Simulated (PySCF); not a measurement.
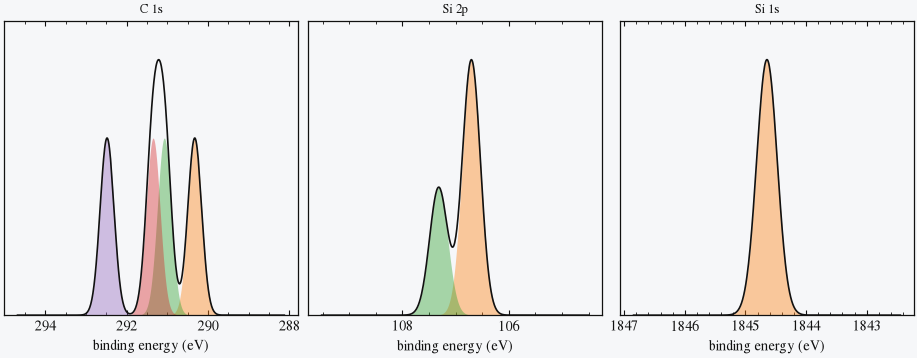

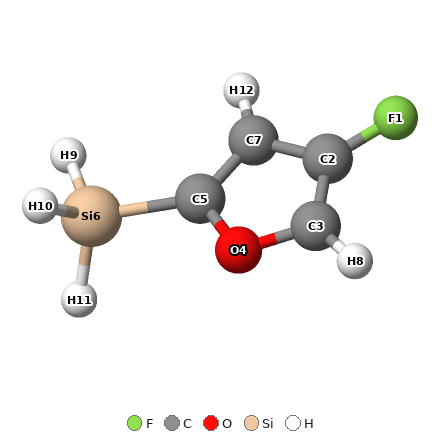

Simulated XPS of C₄H₅FOSi, SMILES Fc1coc([SiH3])c1. Vertical core-electron binding energies by ΔSCF (PBE0, pcX-2 on the ionised atom, pcseg-1 elsewhere, spin-free X2C; PySCF 2.14.0, at a PBE0-D3(BJ)/def2-SVP geometry (no frequency check)), gas phase, against the vacuum level. One atom of each kind was ionised; within a panel, areas follow the number of like atoms and 2j + 1 (2p levels are split by first-order spin-orbit coupling, an approximation), each panel is scaled alone, Gaussians of 0.4 eV full width. Only the regions named are shown. Lines closer than the width merge in the curve.

Assign the components.

| level | atoms | binding energy (eV) |
| --- | --- | --- |
| C 1s | C2 | 292.5 |
| C 1s | C3 | 291.3 |
| C 1s | C5 | 291.1 |
| C 1s | C7 | 290.3 |
| Si 2p1/2 | Si6 | 107.3 |
| Si 2p3/2 | Si6 | 106.7 |
| Si 1s | Si6 | 1844.6 |

How large is the chemical shift across the C 1s region?

2.2 eV, from C7 at 290.3 eV to C2 at 292.5 eV.

The PySCF run behind this (12 atoms in its input) took 66 s (wall time) on one thread of Arm Neoverse V1, with a peak memory of 0.73 GiB. The host was shared with other jobs, which can slow a run.
